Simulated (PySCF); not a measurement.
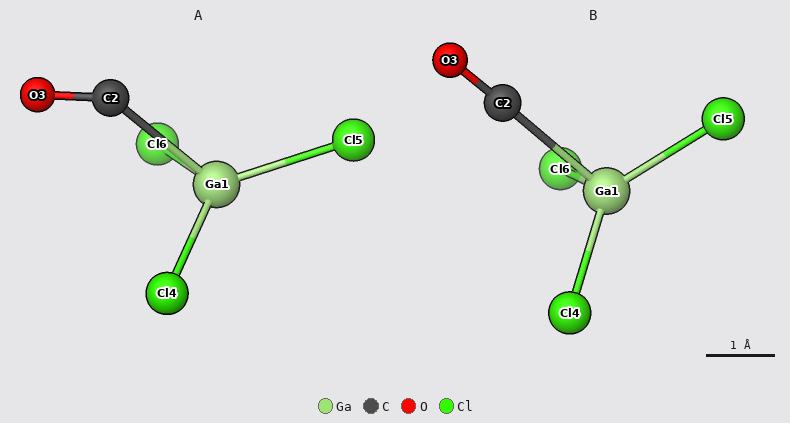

Two geometries of GaCOCl₃, drawn at one scale. One is the start of a relaxation, the other its converged end. Style: ball-and-stick. Shown from a free direction.

All numbers below come from PBE0-D3(BJ)/def2-SVP geometry optimisation, gas phase in PySCF 2.14.0, density-fitted response routines. 

Which geometry has the lower energy?

Structure B is the relaxed one. The start comes from GFN2-xTB. Its atoms were then displaced at random by about 0.03 Å. The atom that moves furthest after the best rigid fit is O3 (0.69 Å). By element the largest moves are O 0.69 Å, Cl 0.56 Å, Ga 0.14 Å, C 0.10 Å. Near-neighbour distances that change, for instance: Ga1–Cl6 2.064 → 2.141 Å, C2–O3 1.087 → 1.121 Å, Ga1–Cl5 2.165 → 2.141 Å. Among the angles between lasting bonds that change: Ga1–C2–O3 137.8° → 178.9°, C2–Ga1–Cl5 114.7° → 97.4°, C2–Ga1–Cl6 85.0° → 96.2°. The energy falls by 39.5 kJ/mol in 9 geometry steps.

Run time: the PBE0-D3(BJ)/def2-SVP geometry optimisation behind this (6 atoms in its input) took 90 s on one thread of Intel Xeon Platinum 8259CL, with a peak memory of 0.53 GiB. The host was shared, so the time is rough.
